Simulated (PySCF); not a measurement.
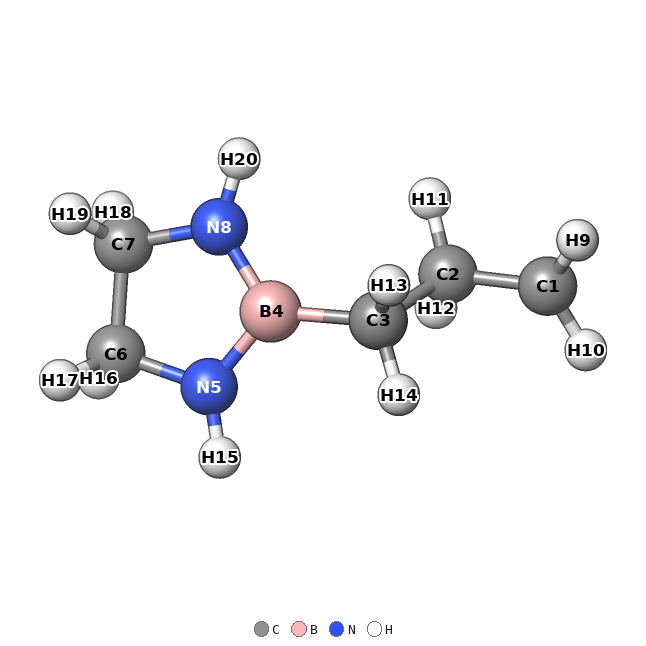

The species is neutral and a spin doublet. The computed structure is the end point of a GFN2-xTB optimisation. No frequency run is at hand to confirm it as a minimum. Computed with UKS B3LYP, pcH-1 on B C H N, non-relativistic (PySCF 2.14.0). Fermi-contact and spin-dipolar terms alone, no spin-orbit part.

Question. Which nucleus has the largest dipolar (anisotropic) hyperfine coupling?

Answer. 13C at C1: principal values −80.7, −79.9, 160.6 MHz.

List the isotropic and dipolar parts for the nuclei with the largest dipolar parts, one of each equivalent set.

```tsv
atom	isotope	a_iso (MHz)	dipolar part (MHz)
C1	13C	98.3	−80.7, −79.9, 160.6
H10	1H	−60.5	−39.0, −0.2, 39.1
H9	1H	−60.0	−38.9, −0.3, 39.1
C3	13C	82.2	−7.6, −7.5, 15.1
H11	1H	38.0	−5.1, −4.4, 9.5
H12	1H	26.8	−5.2, −4.3, 9.5
H14	1H	−3.6	−6.6, −2.1, 8.6
H13	1H	−3.7	−6.3, −2.3, 8.6
```

The geometry is semi-empirical. Around B such bond lengths and angles can be off by a tenth of an ångström or more and by several degrees, and values that hang on the shape move with them.

The PySCF run behind this (20 atoms in its input) took 1.9 min (wall time) on one thread of Arm Neoverse V1, with a peak memory of 1.1 GiB. The host was shared with other jobs, which can slow a run.
